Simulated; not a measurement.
# Tetragonal PbO monolayer: how its atoms lie

Tetragonal PbO monolayer; a = 4.013 Å in the plane. Cell and atoms were relaxed with PBE with D3(BJ) dispersion.

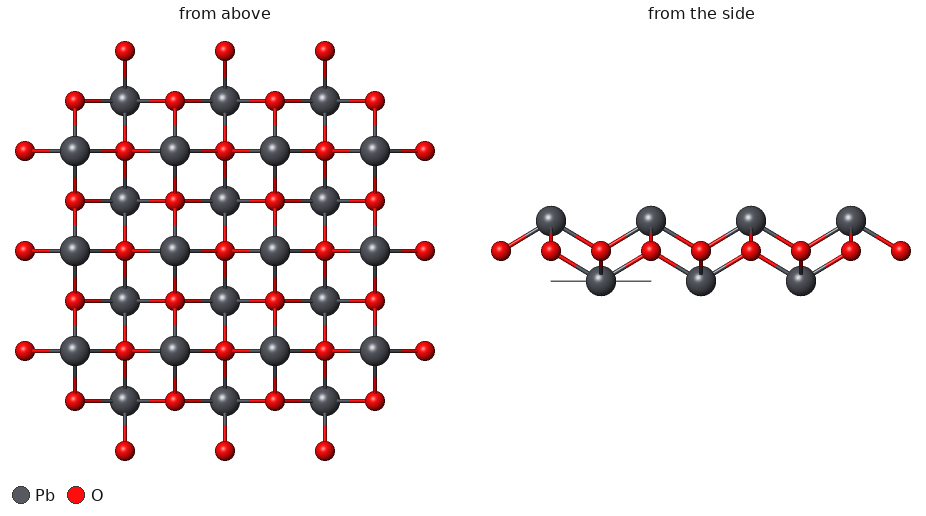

From bottom to top the planes hold Pb, O, Pb, and the layer measures 2.41 Å from the lowest to the highest nuclei. Each Pb has four O neighbours, 2.34 Å away.

Run time: 50 s on 2 threads of AMD EPYC 7B13 (Zen 3), shared host (cell relaxation, PBE-D3(BJ), PbO, 4 atoms, k-mesh 8×8×1, cutoff 420 eV).
